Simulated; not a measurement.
Single-point calculation of WS

WS (P6₃/mmc, 4 atoms in the cell), computed with DFT PBE+U, scalar-relativistic, plane waves, PAW, Ueff = 6.2 eV on W d, no spin polarisation.

The structure was built on a prototype by a generator; it need not be a known phase. It belongs to a series of runs on one base structure; here: volume nm: 0.86 V/V0.

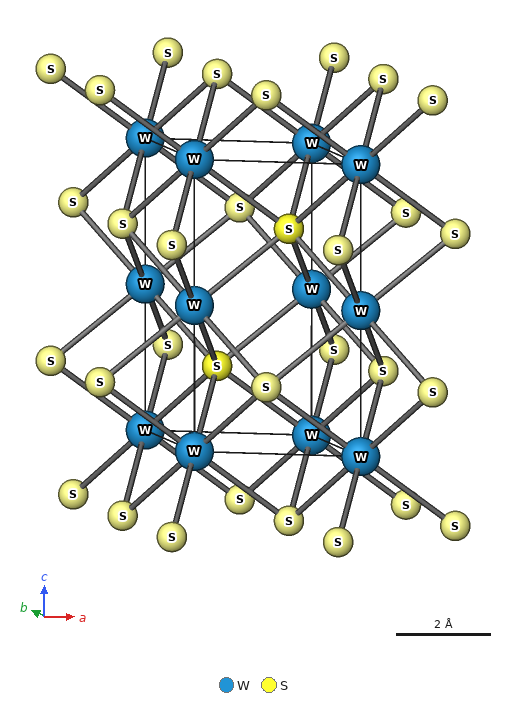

**Figure 1.** The structure (ball-and-stick view of the cell of the calculation, seen slightly off an axis; neighbours outside the cell are drawn fainter). An atom can appear more than once, as a periodic image. Near neighbours in the periodic cell (some may lie outside the picture): W has 6 S at 2.64 Å; S has 6 W at 2.64 Å.

**Key numbers**

```json
{"quantity": "outcome", "value": "converged"}
{"quantity": "space group (tolerance 0.01 Å)", "value": "P6₃/mmc (194)"}
{"quantity": "electrons treated", "value": "40"}
{"quantity": "free energy", "value": "−22559.4162 eV"}
{"quantity": "Fermi energy", "value": "13.324 eV"}
{"quantity": "gap on the k-point mesh", "value": "none (metallic)"}
{"quantity": "pressure", "value": "−4.02 GPa"}
{"quantity": "largest force (length of the vector)", "value": "under 0.001 eV/Å"}
{"quantity": "hardware", "value": "1 thread of Intel Xeon @ 2.50GHz (Skylake/Cascade Lake), 189 GiB of memory available, shared host"}
{"quantity": "wall time", "value": "29 s"}
{"quantity": "peak memory", "value": "0.51 GiB"}
```

**Remarks**

Spin–orbit coupling is left out, which matters for W.

**The input**
```yaml
crystal:
  lattice:
    - [3.6618449681, 0.0, 0.0]
    - [-1.830922484, 3.1712507671, 0.0]
    - [0.0, 0.0, 6.3106734272]
  atoms:
    - { symbol: W, position: [0.0, 0.0, 0.0] }
    - { symbol: W, position: [0.0, 0.0, 0.5] }
    - { symbol: S, position: [0.3333333333, 0.6666666667, 0.25] }
    - { symbol: S, position: [0.6666666667, 0.3333333333, 0.75] }
basis:
  ecutwfc: 420
kpoints:
  mp_grid: { grid: [12, 12, 6] }
hamiltonian:
  xc: pbe
  hubbard: { sites: [{ species: W, l: d, u_eff: 6.2 }] }
scf:
  occupations: { method: gaussian, width: 0.1 }
output:
  forces: true
  stress: true
  eigenvalues: true
```

Launch command:
```bash
dft run input.yaml --threads 1 --pin off --max-ram 2560MiB --backend cpu --events-out ev --progress --plain --runs-dir out
```

**The program's output**
```
W: projections on atomic orbitals take those of the free atom [Kr 4d10 4f14] 5s2 5p6 5d4 6s2, of charge +0.00 (hamiltonian.pseudopotentials.projection_atoms); the dataset's partial waves leave at most 6.5e-5 of an orbital's norm unspanned inside its sphere
S: projections on atomic orbitals take those of the free atom [Ne] 3s2 3p4, of charge +0.00 (hamiltonian.pseudopotentials.projection_atoms); the dataset's partial waves leave at most 1.6e-7 of an orbital's norm unspanned inside its sphere
Engine: dft, x86_64-unknown-linux-gnu
Pseudopotentials: kind: paw
Pseudopotential: W, paw, valence charge 14, recommended cutoff 420 eV (normal), W.paw
Pseudopotential: S, paw, valence charge 6, recommended cutoff 420 eV (normal), S.paw
Functional definition: PBE
  parameter kappa = 0.804
  parameter beta = 0.06672455060314922
  exchange = pbe_x(kappa = kappa, mu = beta*pi^2/3)
  correlation = pbe_c(beta = beta)
Crystal: 4 atoms, lattice volume = 73.284 Å³
Basis set: ecut = 420 eV, 1401 PW (Γ), exchange–correlation on 50×50×90 points (8 copies of the dense FFT grid, shifted against one another)
Bands: 24, of which v1, the nominal top of the filled ones, is band 20 counted from 1 (19 counted from 0)
Symmetry: 24 space group operations
Space group: P63/mmc (ITA 194), of the structure as read, at distance tolerance 4.2e-5 Å
k-points: 76 of 864
Non-local potential: W, projectors of the file, l = 0: 3, l = 1: 2, l = 2: 2, l = 3: 1
Non-local potential: S, projectors of the file, l = 0: 2, l = 1: 2, l = 2: 2
PAW form: soft (Blöchl's): semilocal exchange-correlation on the pseudo side does not see the compensation charge
PAW one-centre angular grid: W, 590 points (default); XC on 64 Gauss nodes
PAW one-centre angular grid: S, 110 points (default); XC on 64 Gauss nodes
Initial density: superposition of atomic densities (chi_scale 0.1, normalization cell, long waves of neutral atoms under a Hubbard term (reshape's long-wave potential 0.00 eV rms, cloud 2.67 Å wide))
Initial wavefunctions: pseudopotential atomic-orbital guess
Functional: x = pbe(κ = 0.804, μ = 0.2195149727645171), c = pbe(β = 0.06672455060314922)
iter 1 solved again at ethr=1.75e-3 eV; its pass at ethr=3.10e-3 eV (dr2=7.00e-1 eV) is discarded
SCF iter   1: F=—  HF=-22555.509032 eV  |F-HF|=—  |Δ(HF+E_count)|=         —  Δρ=3.38e-2  dr2=7.02e-1  ethr=1.75e-3  ⟨swp⟩=1.0  Hψ=10482  notcnv=0
preconditioner: auto → Kerker (q_TF=auto, 2.466 Å⁻¹)  [metal: Δε(μ)=0.011 eV  Ē_g=6.929 eV  σ=0.100 eV  W_gap=0.06  n_scr=22 (ndim 8)  ℏωp=21.3 eV  f_vac=0.000  D(μ)=4.26/eV (n_scr^D=36)]
SCF iter   2: F=—  HF=-22556.450095 eV  |F-HF|=—  |Δ(HF+E_count)|=   9.41e-1  Δρ=2.79e-2  dr2=1.77e-1  ethr=1.75e-3  ⟨swp⟩=2.2  Hψ=2904  notcnv=0
SCF iter   3: F=—  HF=-22557.793955 eV  |F-HF|=—  |Δ(HF+E_count)|=    1.34e0  Δρ=2.28e-2  dr2=1.21e-1  ethr=4.42e-4  ⟨swp⟩=2.0  Hψ=2998  notcnv=0
SCF iter   4: F=—  HF=-22558.582787 eV  |F-HF|=—  |Δ(HF+E_count)|=   7.89e-1  Δρ=2.03e-2  dr2=1.51e-1  ethr=3.03e-4  ⟨swp⟩=2.3  Hψ=3288  notcnv=0
SCF iter   5: F=—  HF=-22559.199926 eV  |F-HF|=—  |Δ(HF+E_count)|=   6.17e-1  Δρ=1.51e-2  dr2=1.11e-1  ethr=3.03e-4  ⟨swp⟩=3.0  Hψ=4046  notcnv=0
SCF iter   6: F=—  HF=-22559.384670 eV  |F-HF|=—  |Δ(HF+E_count)|=   1.85e-1  Δρ=6.27e-3  dr2=1.32e-2  ethr=2.77e-4  ⟨swp⟩=2.8  Hψ=4472  notcnv=0
SCF iter   7: F=—  HF=-22559.351850 eV  |F-HF|=—  |Δ(HF+E_count)|=   3.28e-2  Δρ=7.27e-3  dr2=2.27e-2  ethr=3.29e-5  ⟨swp⟩=2.2  Hψ=3792  notcnv=0
SCF iter   8: F=—  HF=-22559.402124 eV  |F-HF|=—  |Δ(HF+E_count)|=   5.03e-2  Δρ=2.94e-3  dr2=3.20e-3  ethr=3.29e-5  ⟨swp⟩=2.3  Hψ=4077  notcnv=0
SCF iter   9: F=—  HF=-22559.409446 eV  |F-HF|=—  |Δ(HF+E_count)|=   7.32e-3  Δρ=2.06e-3  dr2=1.50e-3  ethr=8.01e-6  ⟨swp⟩=1.7  Hψ=2318  notcnv=0
SCF iter  10: F=—  HF=-22559.414631 eV  |F-HF|=—  |Δ(HF+E_count)|=   5.18e-3  Δρ=1.09e-3  dr2=4.61e-4  ethr=3.76e-6  ⟨swp⟩=2.2  Hψ=3513  notcnv=0
SCF iter  11: F=—  HF=-22559.416003 eV  |F-HF|=—  |Δ(HF+E_count)|=   1.37e-3  Δρ=3.78e-4  dr2=6.43e-5  ethr=1.15e-6  ⟨swp⟩=2.2  Hψ=3119  notcnv=0
SCF iter  12: F=—  HF=-22559.416104 eV  |F-HF|=—  |Δ(HF+E_count)|=   1.00e-4  Δρ=2.11e-4  dr2=1.99e-5  ethr=1.61e-7  ⟨swp⟩=2.4  Hψ=2804  notcnv=0
SCF iter  13: F=—  HF=-22559.416156 eV  |F-HF|=—  |Δ(HF+E_count)|=   5.24e-5  Δρ=3.66e-5  dr2=6.09e-7  ethr=4.99e-8  ⟨swp⟩=2.1  Hψ=3283  notcnv=0
SCF iter  14: F=-22559.416158 eV  HF=-22559.416158 eV  |F-HF|=2.34e-8  |Δ(HF+E_count)|=   1.65e-6  Δρ=5.69e-6  dr2=1.71e-8  ethr=2.50e-10  ⟨swp⟩=3.9  Hψ=8375  notcnv=0
SCF 1 converged in 14 iterations: F = -22559.416158 eV  dr2 = 1.71e-8
  greatest PAW one-centre occupation: 0.999 electrons in one spin orbital (limit 2), on the W atom at site 1 (counted from 0), in its partial waves of l = 0
```

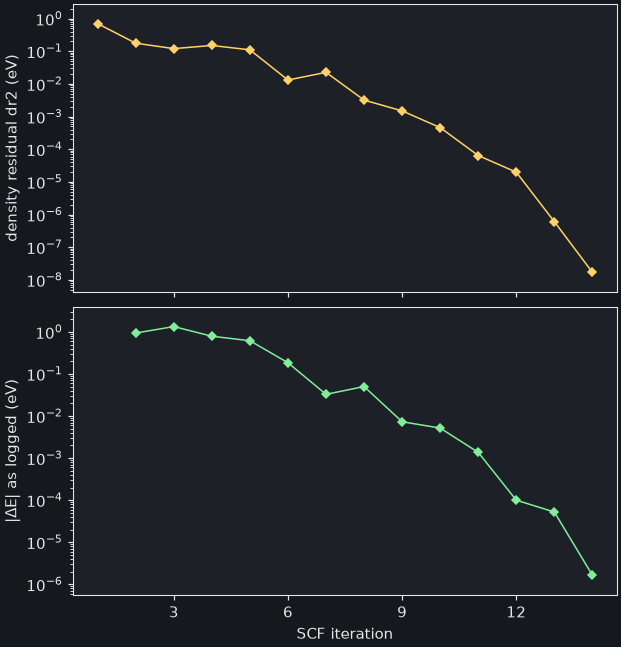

**Figure 2.** Convergence of the self-consistent field: density residual dr2 and size of the energy change against the SCF iteration. The residual falls almost steadily, with no more than small rises.

```
SCF converged after 14 iterations
Free energy (F): -22559.416158 eV
Harris-Foulkes:  -22559.416158 eV  (|F-HF|=2.34e-8)
Internal energy: -22559.412033 eV  (E = F + TS)
E sigma→0 (E₀):  -22559.414095 eV
Entropy (-TS):   -0.004125 eV (-1.031 meV/atom)
Fermi energy:    13.324174 eV
--- Per-component energies (eV) ---
  E_band       = -340.623535
  E_kinetic    = 1116.974818
  E_local      = -2036.778507  (includes V_loc(G=0)·N_el)
  E_nonlocal   = 63.612704
  E_hartree    = 721.281826
  E_xc         = -723.914640
  E_vxc        = -647.012363  (∫ρ·V_xc dr)
  E_hubbard    = 7.219147  (on-site DFT+U / exact-exchange correction)
  E_vhub       = -16.354304  (the Hubbard potential's part of the band-sum identity)
  E_paw        = -18328.334488  (= ΣΔE_a)
  E_vpaw       = -263.631836  (= ΣTr[D̂ρ^β])
  E_aug_tail   = -0.000125  (compensation charges beyond the density's cutoff)
  E_ewald      = -3379.472768
  E_smearing   = -0.004125  (= −TS)
  E_closure    = 0.000000  (closes the sum)
  Σ components = -22559.416158   (vs F -22559.416158, Δ=0.00e0)
--- Forces (eV/Å), atoms counted from 1 ---
  atom   1  W      0.00000000     0.00000000     0.00000000
  atom   2  W      0.00000000     0.00000000     0.00000000
  atom   3  S     -0.00000000     0.00000000     0.00000000
  atom   4  S      0.00000000    -0.00000000     0.00000000
  max |Σ_I F_I| component: 9.25e-18 eV/Å
--- Stress (GPa, compression-positive) ---
       -6.071517      -0.000000       0.000000
        0.000000      -6.071517       0.000000
        0.000000       0.000000       0.084735
  P = ⅓ Tr σ = -4.0194 GPa (-40.194 kbar)
--- Band table (eV; the first three rows and the last of 76) ---
  k-point 0: bands = ["-60.2231", "-60.2049", "-25.1636", "-24.9225", "-24.2016", "-24.2016", "-24.1768", "-24.1768", "-1.4624", "-0.0366", "6.3338", "9.2503", "9.2503", "10.2387", "10.2387", "10.9115", "11.2701", "11.2701", "11.3583", "11.3583", "12.5942", "14.9448", "15.3773", "15.3773"]
  k-point 1: bands = ["-60.2228", "-60.2073", "-25.1463", "-24.9379", "-24.2000", "-24.2000", "-24.1785", "-24.1785", "-1.3858", "-0.1610", "6.5814", "9.3269", "9.3269", "10.3278", "10.3278", "10.3607", "10.8833", "10.8833", "11.4838", "11.4838", "12.8641", "15.4712", "15.5571", "15.5571"]
  k-point 2: bands = ["-60.2214", "-60.2128", "-25.1005", "-24.9804", "-24.1956", "-24.1956", "-24.1831", "-24.1831", "-1.1668", "-0.4702", "7.2503", "9.2976", "9.5523", "9.5523", "10.3771", "10.3771", "10.5807", "10.5807", "11.3098", "11.3098", "13.4653", "15.3518", "16.1057", "16.1057"]
  k-point 75: bands = ["-60.2161", "-60.2161", "-25.0273", "-25.0273", "-24.2404", "-24.2404", "-24.2366", "-24.2366", "0.2451", "0.2451", "6.9914", "6.9914", "7.8148", "7.8148", "9.1574", "9.1574", "10.6218", "10.6218", "13.5234", "13.5234", "15.7367", "15.7367", "16.6572", "16.6572"]
Occupation matrices written to [file]
```
